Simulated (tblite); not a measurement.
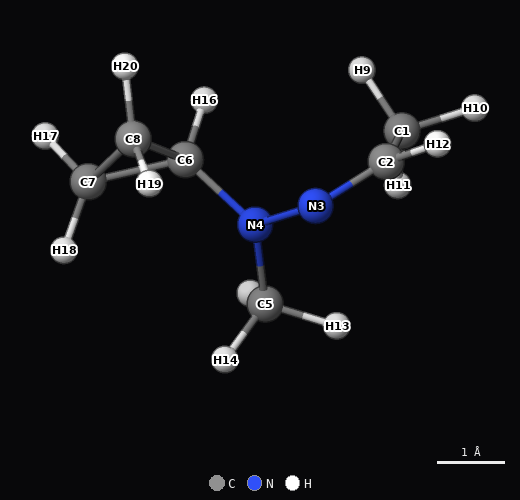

This is the input geometry for a relaxation of C6H12N2. Style: ball-and-stick. Shown at a tilt.

Theory: tblite 0.8.0, GFN2-xTB geometry optimisation, gas phase.

```xyz
20

C    -2.3470   -0.5792    0.0105
C    -1.6944   -0.2554    1.2840
N    -0.5104    0.2756    1.3859
N     0.0874    0.5568    0.1232
C    -0.1414    1.8105   -0.5172
C     0.9171   -0.4813   -0.4310
C     2.3625   -0.2905   -0.7391
C     1.9826   -0.9613    0.5712
H    -1.9504   -1.5117   -0.4712
H    -3.4367   -0.8155    0.2457
H    -2.4028    0.2810   -0.6807
H    -2.2481   -0.5114    2.2050
H    -1.0968    2.2215   -0.1016
H     0.6476    2.5425   -0.2131
H    -0.2393    1.7187   -1.6115
H     0.3943   -1.2903   -0.9467
H     2.7320   -0.9756   -1.5465
H     2.8439    0.6863   -0.7074
H     2.0607   -0.3472    1.4898
H     2.0339   -2.0628    0.6476
```

Question: What does the optimiser find from here?

Answer: Over 188 geometry steps the energy falls by 118.2 kJ/mol. The largest move after the best rigid fit is that of H11, 2.10 Å. By element the largest moves are H 2.10 Å, N 1.36 Å, C 1.17 Å. Among the contacts that change: N3–N4 1.425 → 1.337 Å, C1–H10 1.140 → 1.087 Å, C7–H17 1.122 → 1.079 Å, C1–C2 1.467 → 1.506 Å. Among the angles between lasting bonds that change: C2–N3–N4 113.1° → 129.7°, N3–N4–C5 120.3° → 111.7°, C1–C2–N3 124.2° → 132.6°. Among other motions, torsion angles change about C1–C2 by about 30°.

The structure at the end:

```xyz
20

C    -1.9226   -1.4672    0.6344
C    -2.0559    0.0265    0.7742
N    -1.2727    0.9845    0.5124
N    -0.0148    0.9589    0.0597
C     0.4103    2.2610   -0.4178
C     0.5936   -0.1721   -0.5793
C     2.0899   -0.2300   -0.6651
C     1.3616   -1.1683    0.2434
H    -0.9615   -1.8179    0.9989
H    -2.7102   -1.9539    1.2044
H    -2.0261   -1.7708   -0.4076
H    -3.0040    0.3704    1.1725
H    -0.2710    2.9989   -0.0029
H     1.4232    2.4799   -0.0790
H     0.3831    2.3214   -1.5113
H     0.0440   -0.5546   -1.4395
H     2.5274   -0.6201   -1.5715
H     2.6634    0.5617   -0.2109
H     1.4313   -0.9844    1.3047
H     1.3058   -2.2132   -0.0231
```

The end point in the same view:

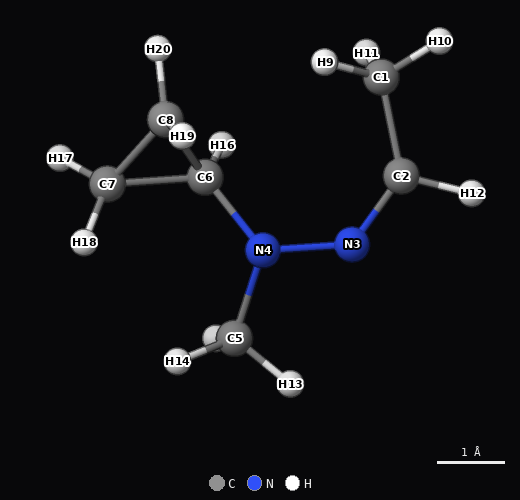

Time and hardware: the GFN2-xTB geometry optimisation behind this (20 atoms in its input) took 1.6 s on one thread of Arm Neoverse V1, with a peak memory of 0.18 GiB. The host was shared with other jobs, which can slow a run.
